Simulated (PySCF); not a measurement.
## What a change does: single-point calculation on HBr

System: HBr.
Method of the first run: RKS PBE-D4/def2-TZVPP, density fitting (PySCF 2.14.0).

The geometry comes from this level: PBE0-D4/def2-TZVP. Text and figures count atoms from 1; the logs count them from 0 in places.

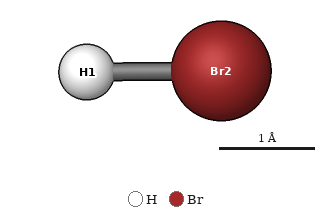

**Figure 1.** The input geometry (ball-and-stick view, seen on its broad side; atoms are numbered from 1 in the order of the input). Bond lengths as drawn: Br–H 1.42 Å.

**The input, the first run**
```python
import json, numpy as np
from pyscf import gto, scf, dft, mp, cc
EV, BOHR = 27.211386245988, 0.529177210903
mol = gto.M(atom="""
H 1.531506 -1.198107 -1.438223
Br 1.060052 -1.659950 -0.180255
""", basis="def2-tzvpp", charge=0, spin=0, max_memory=8670, verbose=0)
def mean_field(mol, dm=None):
    mf = dft.RKS(mol, xc="pbe").density_fit()
    mf.conv_tol = 1e-9; mf.grids.level = 4
    mf.kernel(dm0=dm)
    if not mf.converged: mf = mf.newton().run(mf.mo_coeff, mf.mo_occ)
    assert mf.converged
    return mf
def d4(mol):
    from pyscf.dispersion.dftd4 import DFTD4Dispersion
    real = gto.M(atom=[(mol.atom_pure_symbol(i), mol.atom_coord(i)) for i in range(2)], unit='B', charge=mol.charge, spin=None, basis='def2-svp', verbose=0)
    r = DFTD4Dispersion(real, xc="pbe", atm=True).get_dispersion(grad=True); return r["energy"], r["gradient"]
def energy_and_gradient(mol, dm=None):
    mf = mean_field(mol, dm); e, g = d4(mol)
    return mf, (mf.e_tot + e) * EV, (mf.nuc_grad_method().kernel()[:2] + g) * EV / BOHR
out = {}
mf = mean_field(mol); e = d4(mol)[0]
out.update(energy=(mf.e_tot + e) * EV, converged=True, dispersion=e * EV)
out['s2'] = mf.spin_square()[0]; out['nelec'] = mol.nelec
print(f"Total energy {out['energy']:.6f} eV, <S^2> {out['s2']:.4f}")
json.dump(out, open("out.json", "w"), default=float)
```

Command:
```bash
OMP_NUM_THREADS=4 python run.py
```

Hardware: 4 threads of AMD EPYC, 31 GiB of memory available, shared host.

**Output (the first run)**
```
Total energy -70052.144889 eV, <S^2> 0.0000
```

For the second run the input was changed thus:
```diff
-    mf = dft.RKS(mol, xc="pbe").density_fit()
+    mf = dft.RKS(mol, xc="pbe0").density_fit()
-    r = DFTD4Dispersion(real, xc="pbe", atm=True).get_dispersion(grad=True); return r["energy"], r["gradient"]
+    r = DFTD4Dispersion(real, xc="pbe0", atm=True).get_dispersion(grad=True); return r["energy"], r["gradient"]
```

What does this change do to the results?

The total energies belong to different models, so their difference says nothing on which is more stable or more accurate. The functional changes from PBE to PBE0.

**Output (the second run)**
```
Total energy -70054.601034 eV, <S^2> 0.0000
```

**The two runs side by side**

| quantity | the first run | the second run |
| --- | --- | --- |
| outcome | converged | converged |
| total energy (hartree) | −2574.368842 | −2574.459103 |
| basis functions | 62 | 62 |
| wall time (shared host) | 0.7 s | 0.6 s |
